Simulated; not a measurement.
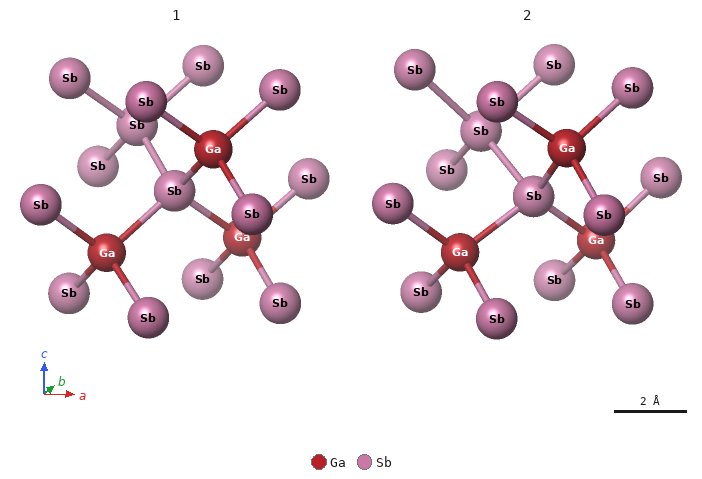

Two geometries of a defect cell of composition Ga$_{31}$Sb$_{33}$, drawn at one scale. One is the start of a relaxation, the other its converged end. A ball-and-stick model of the atoms within 5.0 Å of the atom that moves most (axes of the cell of the calculation (origin shifted)), seen slightly off an axis.

These are results of an electronic-structure code, DFT, PBEsol, PAW, plane waves, not measurements. Set-up: plane-wave cutoff 420 eV; k-point mesh 1 × 1 × 1; mesh shifted by (0.25, 0.25, 0.25); no spin polarisation; atoms relaxed in a fixed cell; force threshold 0.03 eV/Å; at most 80 steps.

Q: Which one is relaxed?

A: Structure 2 is the relaxed one. The largest moves, 0.33 Å, are those of Sb atoms. By element the largest moves are Sb 0.33 Å, Ga 0.16 Å. The cell doesn't change. Near-neighbour distances that change, for instance: Sb–Sb 2.599 → 2.887 Å, Sb–Sb 2.617 → 2.877 Å, Sb–Sb 2.653 → 2.878 Å, Sb–Sb 2.677 → 2.879 Å. Bond angles that change, for instance: Ga–Sb–Sb 110.4° → 97.0°, Ga–Sb–Ga 108.9° → 117.3°, Sb–Sb–Sb 110.5° → 102.8°. After 5 geometry steps the energy has fallen by 1.414 eV per cell of the calculation. The largest force component goes from 1.6 to 0.019 eV/Å.

Cost: the PBEsol relaxation behind this (64 atoms in its input) took 6.9 s of wall time on one NVIDIA GB200 GPU, with 8 threads of Arm Neoverse V2. Command: `dft run in.yaml --threads 8 --pin off --max-ram 118750MiB --runs-dir r --events-out ev --progress --plain --backend cuda --devices 0, --max-vram 170GiB`. The host was shared, so the time is rough. The program was a development build.
